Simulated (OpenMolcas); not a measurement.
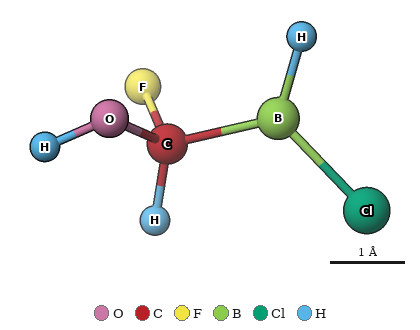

Figure 1. The structure as given in the input (ball-and-stick view, seen at a tilt).

**CH₃BClFO: excited-state calculation (part 1 of 3)**

CH₃BClFO, computed with NEVPT2/ANO-RCC-VDZP, DKH2 (OpenMolcas 26.06).

The geometry comes from this level: PBE0-D4/def2-TZVP.

Input file:
```
* CH3BClFO NEVPT2
&gateway
coord
8
angstrom
O       -0.045500       0.346900       1.395700
C        0.458900       0.058800       0.147300
F        1.315100      -1.045400       0.209200
B       -0.767200      -0.356700      -0.774700
Cl      -1.105700       0.541100      -2.217200
H        0.620500       0.802400       1.920200
H        1.073200       0.877500      -0.246600
H       -1.457200      -1.281600      -0.489900
basis=ANO-RCC-VDZP
group=NoSym
ricd
&seward
&rasscf
fileorb=$CurrDir/step2.RasOrb
spin=1
nactel=2 0 0
inactive=23
ras2=2
ciroot=3 3 1
orblisting=Few
orbappear=Compact
&caspt2
sc-nevpt2
multistate=all
```

Hardware: 1 thread of Intel Xeon @ 2.50GHz (Skylake/Cascade Lake), 160 GiB of memory available, shared host.

Run as:
```bash
export MOLCAS_MEM=1860
pymolcas step5.inp > step5.log
```

Log:
```
--- Start Module: gateway ---

                                              &GATEWAY

                       available to each process: 1.9 GB of memory, 1 thread

++    Symmetry information:
      ---------------------

                    Character Table for C1

                             E
                    a        1  x, y, xy, Rz, z, xz, Ry, yz, Rx, I
--

++    Basis set information:
      ----------------------

      Basis set label: O.ANO-RCC...3S2P1D.

      Electronic valence basis set:
      ------------------
      Associated Effective Charge   8.000000 au
      Associated Actual Charge      8.000000 au
      Nuclear Model: Point charge

      Shell  nPrim  nBasis  Cartesian Spherical Contaminant
         s      14       3        X
         p       9       2        X
         d       4       1                 X

      Basis set label: C.ANO-RCC...3S2P1D.

      Electronic valence basis set:
      ------------------
      Associated Effective Charge   6.000000 au
      Associated Actual Charge      6.000000 au
      Nuclear Model: Point charge

      Shell  nPrim  nBasis  Cartesian Spherical Contaminant
         s      14       3        X
         p       9       2        X
         d       4       1                 X

      Basis set label: F.ANO-RCC...3S2P1D.

      Electronic valence basis set:
      ------------------
      Associated Effective Charge   9.000000 au
      Associated Actual Charge      9.000000 au
      Nuclear Model: Point charge

      Shell  nPrim  nBasis  Cartesian Spherical Contaminant
         s      14       3        X
         p       9       2        X
         d       4       1                 X

      Basis set label: B.ANO-RCC...3S2P1D.

      Electronic valence basis set:
      ------------------
      Associated Effective Charge   5.000000 au
      Associated Actual Charge      5.000000 au
      Nuclear Model: Point charge

      Shell  nPrim  nBasis  Cartesian Spherical Contaminant
         s      14       3        X
         p       9       2        X
         d       5       1                 X

      Basis set label: CL.ANO-RCC...4S3P1D.

      Electronic valence basis set:
      ------------------
      Associated Effective Charge  17.000000 au
      Associated Actual Charge     17.000000 au
      Nuclear Model: Point charge

      Shell  nPrim  nBasis  Cartesian Spherical Contaminant
         s      17       4        X
         p      12       3        X
         d       5       1                 X

      Basis set label: H.ANO-RCC...2S1P.

      Electronic valence basis set:
      ------------------
      Associated Effective Charge   1.000000 au
      Associated Actual Charge      1.000000 au
      Nuclear Model: Point charge

      Shell  nPrim  nBasis  Cartesian Spherical Contaminant
         s       8       2        X
         p       4       1        X
--

++    Molecular structure info:
      -------------------------

                    ************************************************
                    **** Cartesian Coordinates / bohr, angstrom ****
                    ************************************************

     Center  Label                x              y              z                     x              y              z
        1      O1              -0.085983       0.655546       2.637491             -0.045500       0.346900       1.395700
        2      C2               0.867195       0.111116       0.278357              0.458900       0.058800       0.147300
        3      F3               2.485179      -1.975520       0.395331              1.315100      -1.045400       0.209200
        4      B4              -1.449798      -0.674065      -1.463971             -0.767200      -0.356700      -0.774700
        5      CL5             -2.089470       1.022531      -4.189901             -1.105700       0.541100      -2.217200
        6      H6               1.172575       1.516316       3.628652              0.620500       0.802400       1.920200
        7      H7               2.028054       1.658235      -0.466006              1.073200       0.877500      -0.246600
        8      H8              -2.753709      -2.421873      -0.925777             -1.457200      -1.281600      -0.489900

                    ***************************************
                    *    InterNuclear Distances / bohr    *
                    ***************************************

               1 O1            2 C2            3 F3            4 B4            5 CL5           6 H6
    1 O1       0.000000
    2 C2       2.602012        0.000000
    3 F3       4.308208        2.643029        0.000000
    4 B4       4.522151        3.003443        4.542557        0.000000
    5 CL5      7.124740        5.434876        7.137231        3.273883        0.000000
    6 H6       1.818597        3.645864        4.936620        6.132652        8.486138        0.000000
    7 H7       3.886673        2.072498        3.762318        4.304766        5.587979        4.185477
    8 H8       5.411483        4.580057        5.421301        2.246034        4.791621        7.188036

               7 H7            8 H8
    7 H7       0.000000
    8 H8       6.302692        0.000000

                    *******************************************
                    *    InterNuclear Distances / angstrom    *
                    *******************************************

               1 O1            2 C2            3 F3            4 B4            5 CL5           6 H6
    1 O1       0.000000
    2 C2       1.376925        0.000000
    3 F3       2.279806        1.398631        0.000000
    4 B4       2.393019        1.589354        2.403818        0.000000
    5 CL5      3.770250        2.876012        3.776860        1.732465        0.000000
    6 H6       0.962360        1.929308        2.612347        3.245260        4.490671        0.000000
    7 H7       2.056739        1.096718        1.990933        2.277984        2.957031        2.214859
    8 H8       2.863633        2.423662        2.868829        1.188550        2.535617        3.803745

               7 H7            8 H8
    7 H7       0.000000
    8 H8       3.335241        0.000000

                    **************************************
                    *    Valence Bond Angles / degree    *
                    **************************************
                          Atom centers                 Phi
                      2 C2       1 O1       6 H6       109.86
                      1 O1       2 C2       3 F3       110.45
                      1 O1       2 C2       7 H7       112.00
                      3 F3       2 C2       7 H7       105.21

           ***************************************************************
           *              Valence Dihedral Angles / degree               *
           ***************************************************************
                    Atom centers                       Phi1     Phi2     Theta
           6 H6       1 O1       2 C2       7 H7        109.86   112.00   -39.54
           3 F3       2 C2       1 O1       6 H6        110.45   109.86    77.37
--

            Nuclear Potential Energy            202.58171951 au

--- Stop Module: gateway /rc=_RC_ALL_IS_WELL_ ---
--- Module gateway spent 1 second ---

--- Start Module: seward ---

                                              &SEWARD

                       available to each process: 1.9 GB of memory, 1 thread

               SEWARD will generate:
                  Multipole Moment integrals up to order  2
                  Kinetic Energy integrals
                  Nuclear Attraction integrals (point charge)
                  One-Electron Hamiltonian integrals
                  Velocity integrals
                  Relativistic Douglas-Kroll-Hess integrals:
                    - Parametrization         : EXP
                    - DKH order of Hamiltonian: 2
                    - DKH order of Properties : 0
                         - multipole moment operators
                         - electric potential operators
                         - contact operators
                  Orbital angular momentum around ( -0.3368   0.0352  -1.1182 )
                  Velocity quadrupole around ( -0.3368   0.0352  -1.1182 )
                  Atomic mean-field integrals
                  RI decomposed two-electron repulsion integrals stored Cholesky style
                   - acCD auxiliary basis
                   - CD Threshold:   1.00E-04

                   Integrals are discarded if absolute value <: 1.00E-14
                   Integral cutoff threshold is set to       <: 1.00E-16

            Nuclear Potential Energy            202.58171951 au

      Basis set specifications :
      Symmetry species         a
      Basis functions           89

--- Stop Module: seward /rc=_RC_ALL_IS_WELL_ ---
--- Module seward spent 3 seconds ---

--- Start Module: rasscf ---

                                              &RASSCF

                       available to each process: 1.9 GB of memory, 1 thread

      Header of the ONEINT file:
      --------------------------

      OrdInt status: non-squared

      Cartesian coordinates in angstrom:
      -----------------------------------------------------
      No.  Label        X            Y            Z
      -----------------------------------------------------
       1   O1        -0.04550000   0.34690000   1.39570000
       2   C2         0.45890000   0.05880000   0.14730000
       3   F3         1.31510000  -1.04540000   0.20920000
       4   B4        -0.76720000  -0.35670000  -0.77470000
       5   CL5       -1.10570000   0.54110000  -2.21720000
       6   H6         0.62050000   0.80240000   1.92020000
       7   H7         1.07320000   0.87750000  -0.24660000
       8   H8        -1.45720000  -1.28160000  -0.48990000
      -----------------------------------------------------
      Nuclear repulsion energy =  202.58171951

++    Wave function specifications:
      -----------------------------

      Number of closed shell electrons          46
      Number of electrons in active shells       2
      Max number of holes in RAS1 space          0
      Max nr of electrons in RAS3 space          0
      Number of inactive orbitals               23
      Number of active orbitals                  2
      Number of secondary orbitals              64
      Spin quantum number                      0.0
      State symmetry                             1
--

++    Orbital specifications:
      -----------------------

      Symmetry species                           1
                                                 a
      Frozen orbitals                            0
      Inactive orbitals                         23
      Active orbitals                            2
      RAS1 orbitals                              0
      RAS2 orbitals                              2
      RAS3 orbitals                              0
      Secondary orbitals                        64
      Deleted orbitals                           0
      Number of basis functions                 89
--

++    CI expansion specifications:
      ----------------------------

      Number of CSFs                             3
      Number of spin combinations                3
      Number of determinants                     4
      Number of root(s) required                 3
      Root chosen for geometry opt.              3
      CI roots used                              1     2     3
      weights                                0.333 0.333 0.333
      highest root included in the CI            3
      max. size of the explicit Hamiltonian      3
--

++    Optimization specifications:
      ----------------------------

      RASSCF algorithm: LK RI/DF
      Maximum number of macro iterations       200
      Maximum number of SX iterations          100
      Threshold for RASSCF energy            1.000E-08
      Threshold for max MO rotation          1.000E-01
      Threshold for max BLB element          1.000E-04
      Level shift parameter                  5.000E-01
      Make Quasi-Newton update
--

      The MO-coefficients are taken from the file:
      step2.RasOrb
      Title: RASSCF average (pseudo-natural) orbitals

      Total molecular charge    0.00

      ************************************************************************************************************************
      *                                            Wave function control section                                             *
      ************************************************************************************************************************

                                         RASSCF iterations: Energy and convergence statistics
                                         ----------------------------------------------------

          iter iter root      energy       change     param      element    value   shift minimum  type update hh:mm:ss
 Nr of preliminary CI iterations:   1
        1   1    3    0  -699.53842634    0.00E+00  -7.37E-06   18  24 1 -5.22E-06   0.23   0.00    SX    NO    0:00:00
        2   1    3    0  -699.53842634   -5.58E-10  -5.86E-06   18  25 1 -4.28E-06   0.23   0.00    SX    NO    0:00:00
        3   1    3    0  -699.53842634   -2.36E-10  -4.55E-06   23  24 1  2.67E-06   0.23   0.00    SX    NO    0:00:00
        4   1    3    0  -699.53842634   -1.31E-10  -3.58E-06   23  24 1  2.10E-06   0.23   0.00    SX    NO    0:00:00
      Convergence after  4 iterations
        5   1    3    0  -699.53842634   -7.31E-11  -3.58E-06   23  24 1  1.81E-06   0.23   0.00    SX    NO    0:00:00

      ************************************************************************************************************************
                                                      Wave function printout:
                       occupation of active orbitals, and spin coupling of open shells (u,d: Spin up or down)
      ************************************************************************************************************************

      Note: transformation to natural orbitals
      has been made, which may change the order of the CSFs.

      printout of CI-coefficients larger than  0.05 for root  1
      energy=    -699.795612
      conf/sym  11     Coeff  Weight
             2  ud   0.16146 0.02607
             3  02   0.98686 0.97389

      printout of CI-coefficients larger than  0.05 for root  2
      energy=    -699.565994
      conf/sym  11     Coeff  Weight
             1  20   0.15756 0.02482
             2  ud   0.97471 0.95006
             3  02  -0.15849 0.02512

      printout of CI-coefficients larger than  0.05 for root  3
      energy=    -699.253673
      conf/sym  11     Coeff  Weight
             1  20   0.98749 0.97514
             2  ud  -0.15451 0.02387

      Natural orbitals and occupation numbers for root  1
      sym 1:   0.000729   1.999271

      Natural orbitals and occupation numbers for root  2
      sym 1:   0.998677   1.001323

      Natural orbitals and occupation numbers for root  3
      sym 1:   1.999271   0.000729

      ************************************************************************************************************************
      *                                                    Final results                                                     *
      ************************************************************************************************************************

++    Final optimization conditions:
      ------------------------------
```

Time and hardware: the OpenMolcas run behind this (8 atoms in its input) took 12 s of wall time on one thread of Intel Xeon Platinum 8259CL (Skylake/Cascade Lake). The machine was shared, so the time is rough.
